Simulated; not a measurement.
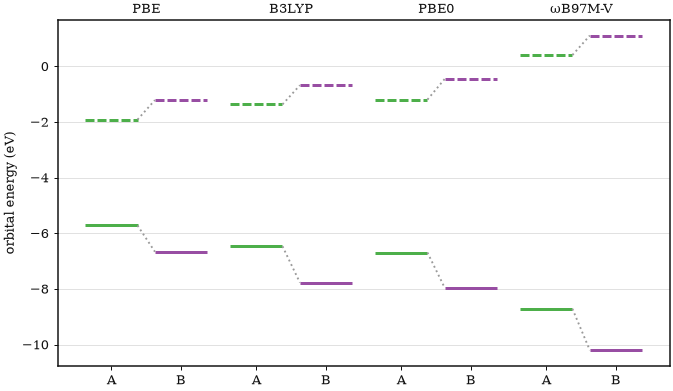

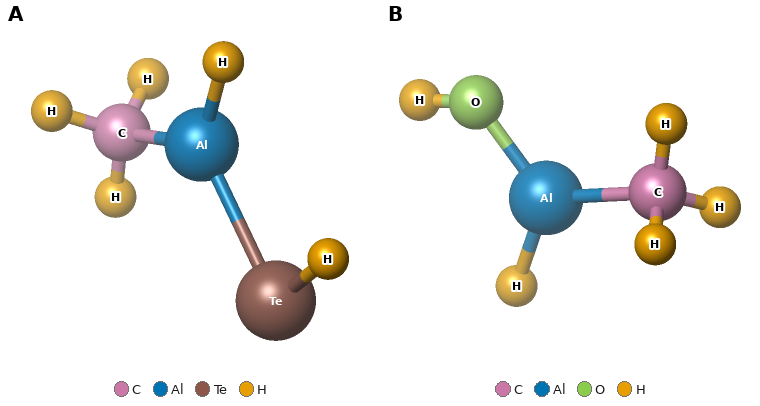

One change: A, CH₅AlTe (SMILES [CH3][AlH][TeH]), becomes B, CH₅AlO (SMILES [CH3][AlH][OH]). TeH on Al is replaced by OH. HOMO (solid) and LUMO (dashed) computed in def2-TZVPP at PBE0-D4/def2-TZVP geometries, both minima by their frequencies, gas phase. Empty levels above zero depend strongly on the basis.

What does the change do to HOMO and LUMO?

Answer. PBE: the HOMO falls by 0.94 eV, the LUMO rises by 0.70 eV, and the separation goes from 3.81 to 5.45 eV. B3LYP: the HOMO falls by 1.31 eV, the LUMO rises by 0.69 eV, and the separation goes from 5.10 to 7.09 eV. PBE0: the HOMO falls by 1.28 eV, the LUMO rises by 0.75 eV, and the separation goes from 5.50 to 7.53 eV. ωB97M-V: the HOMO falls by 1.49 eV, the LUMO rises by 0.70 eV, and the separation goes from 9.12 to 11.31 eV.

Do the functionals agree on the effect?

Answer. They agree on the direction for both levels; the HOMO shift lies between −1.49 and −0.94 eV and the LUMO shift between 0.69 and 0.75 eV, while the separations themselves differ by up to 5.9 eV between functionals.

Known limits of this run: core potentials past krypton; spin-orbit coupling is left out, and with Te it can shift these values.
